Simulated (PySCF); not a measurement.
**NMR shielding calculation of C₂H₁₄N₂OSi₃**

System: C₂H₁₄N₂OSi₃.
Method: GIAO wB97X-D/6-31G* NMR shielding, non-relativistic, gas phase (PySCF 2.14.0).

The geometry comes from this level: GFN2-xTB. Figures and captions count atoms from 1; the log counts them from 0 in places.

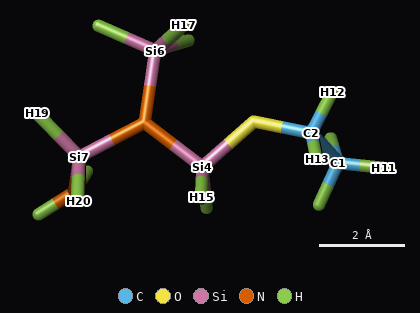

Fig. 1: The input geometry (stick view, seen at a tilt; atoms are numbered from 1 in the order of the input).

Input file
```
{"job": {"xc": "wB97X-D", "basis": "6-31G*", "kind": "nmr", "pop": false}, "charge": 0, "multiplicity": 1}
C     -3.047012    -1.407773     0.451840
C     -2.728988     0.077717     0.358350
O     -1.359185     0.331159     0.401621
Si    -0.283982     0.045728    -0.774077
N      1.147205     0.717944    -0.090558
Si     1.109403     1.337669     1.535815
Si     2.561794     0.613805    -1.092236
N      3.043494    -1.039956    -1.117386
H     -2.582779    -1.826704     1.340706
H     -2.657511    -1.924866    -0.420457
H     -4.122267    -1.557175     0.505853
H     -3.173732     0.609026     1.207320
H     -3.151874     0.487520    -0.567086
H     -0.138427    -1.386108    -1.057134
H     -0.671729     0.749667    -2.002694
H      2.477876     1.770015     1.835566
H      0.198899     2.479998     1.626261
H      0.728431     0.280851     2.478245
H      3.530245     1.568875    -0.544324
H      2.223484     0.936850    -2.476275
H      3.028978    -1.546525    -0.246300
H      3.857264    -1.298333    -1.651185
```

The first line tells a small driver script what to run in PySCF; the rest is the geometry in Å.

Launched with:
```bash
OMP_NUM_THREADS=1 python <driver script> task.json out
```

Log
```
coarse grid: 18936 points
cycle   1  E = -1137.7303911552  dE =  8.909e-01  |g| = 8.375e-01  |ddm| = 4.011e+00
cycle   2  E = -1137.7145193512  dE =  1.587e-02  |g| = 9.204e-01  |ddm| = 1.368e+00
cycle   3  E = -1137.8784446593  dE = -1.639e-01  |g| = 7.113e-02  |ddm| = 7.445e-01
cycle   4  E = -1137.8793733929  dE = -9.287e-04  |g| = 3.949e-02  |ddm| = 8.963e-02
cycle   5  E = -1137.8797102892  dE = -3.369e-04  |g| = 7.553e-03  |ddm| = 4.045e-02
cycle   6  E = -1137.8797236346  dE = -1.335e-05  |g| = 2.003e-03  |ddm| = 9.389e-03
cycle   7  E = -1137.8797246840  dE = -1.049e-06  |g| = 6.373e-04  |ddm| = 2.695e-03
final grid: 166600 points
cycle   8  E = -1137.7924702268  dE = -9.823e-05  |g| = 1.005e-02  |ddm| = 3.332e-02
cycle   9  E = -1137.7924709336  dE = -7.068e-07  |g| = 1.032e-02  |ddm| = 1.492e-02
cycle  10  E = -1137.7924933606  dE = -2.243e-05  |g| = 6.698e-04  |ddm| = 7.607e-03
cycle  11  E = -1137.7924934598  dE = -9.926e-08  |g| = 4.420e-04  |ddm| = 1.043e-03
cycle  12  E = -1137.7924935070  dE = -4.720e-08  |g| = 8.259e-05  |ddm| = 4.768e-04
cycle  13  E = -1137.7924935090  dE = -1.918e-09  |g| = 2.362e-05  |ddm| = 1.054e-04
cycle  14  E = -1137.7924935093  dE = -2.833e-10  |g| = 7.594e-06  |ddm| = 6.171e-05
```

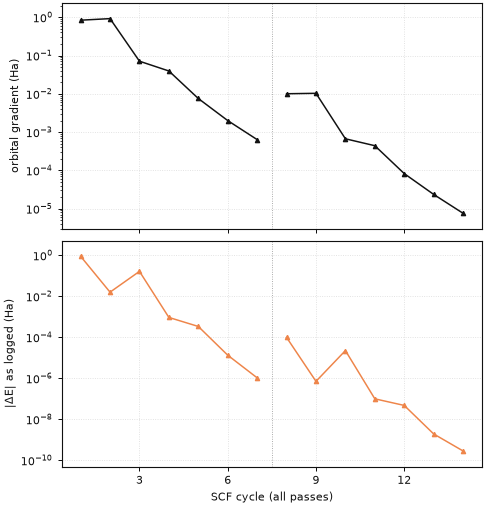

Fig. 2: Convergence of the self-consistent field: orbital gradient and size of the energy change against the SCF cycle. The dotted line marks the change from a coarse to the final integration grid. The first 7 cycles use a coarse grid, the final grid takes over at cycle 8, and the field converges after 14 cycles in all.

```
converged SCF energy = -1137.7924935093

GIAO shielding tensors (ppm)
atom      isotropic    diamagn.    paramagn.     s11        s22        s33       span
  0 C      177.379     249.965     -72.586    161.564    177.843    192.731     31.167
  1 C      139.050     236.844     -97.794    108.600    128.567    179.982     71.382
  2 O      304.777     397.617     -92.839    280.686    297.695    335.951     55.265
  3 Si     424.207     885.959    -461.752    393.979    412.504    466.136     72.157
  4 N      253.660     324.673     -71.013    224.642    251.170    285.170     60.528
  5 Si     444.546     883.316    -438.770    416.164    422.912    494.562     78.398
  6 Si     429.623     882.710    -453.086    404.543    426.584    457.744     53.201
  7 N      250.003     318.623     -68.619    213.579    251.086    285.345     71.766
  8 H       30.956      30.720       0.236     27.489     29.888     35.491      8.002
  9 H       30.900      30.885       0.015     26.724     30.748     35.228      8.504
 10 H       31.479      28.963       2.516     27.735     28.549     38.154     10.419
 11 H       28.215      29.302      -1.087     22.691     28.460     33.492     10.801
 12 H       28.220      29.223      -1.003     23.175     28.172     33.311     10.136
 13 H       26.642      34.573      -7.932     21.844     27.485     30.596      8.752
 14 H       26.837      33.171      -6.334     23.059     25.709     31.742      8.683
 15 H       27.710      30.932      -3.222     24.157     26.753     32.222      8.065
 16 H       27.561      31.411      -3.849     23.820     25.880     32.983      9.163
 17 H       27.495      32.493      -4.998     24.072     25.956     32.458      8.386
 18 H       27.127      30.076      -2.949     23.192     25.998     32.190      8.998
 19 H       27.195      30.647      -3.452     23.967     25.410     32.208      8.241
 20 H       32.699      31.388       1.311     25.854     30.809     41.435     15.582
 21 H       32.902      27.615       5.287     25.829     27.824     45.052     19.223
```

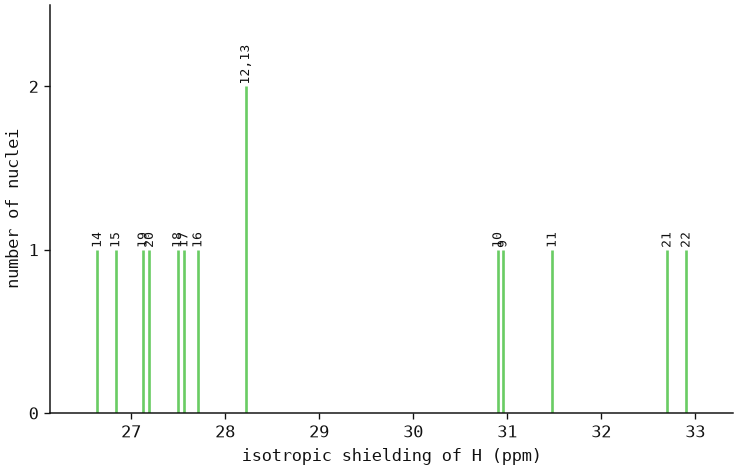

Fig. 3: Isotropic shieldings of the hydrogen nuclei in this fixed geometry, labelled by atom number; shielding grows to the right, so chemical shift grows to the left. The least shielded is H14 (26.6 ppm), the most shielded H22 (32.9 ppm).

Summary

- outcome: converged
- total energy: −1137.792494 hartree
- HOMO: −8.99 eV
- LUMO: 2.58 eV
- dipole moment: 1.32 D
- isotropic shielding, C: 139.0 to 177.4 ppm
- isotropic shielding, O: 304.8 ppm
- isotropic shielding, Si: 424.2 to 444.5 ppm
- isotropic shielding, N: 250.0 to 253.7 ppm
- isotropic shielding, H: 26.6 to 32.9 ppm
- hardware: 1 CPU thread, shared host
- wall time: 83 s
- peak memory: 0.88 GiB

Hardware used: one thread of Intel Xeon at 2.5 GHz. The machine was shared with other jobs.
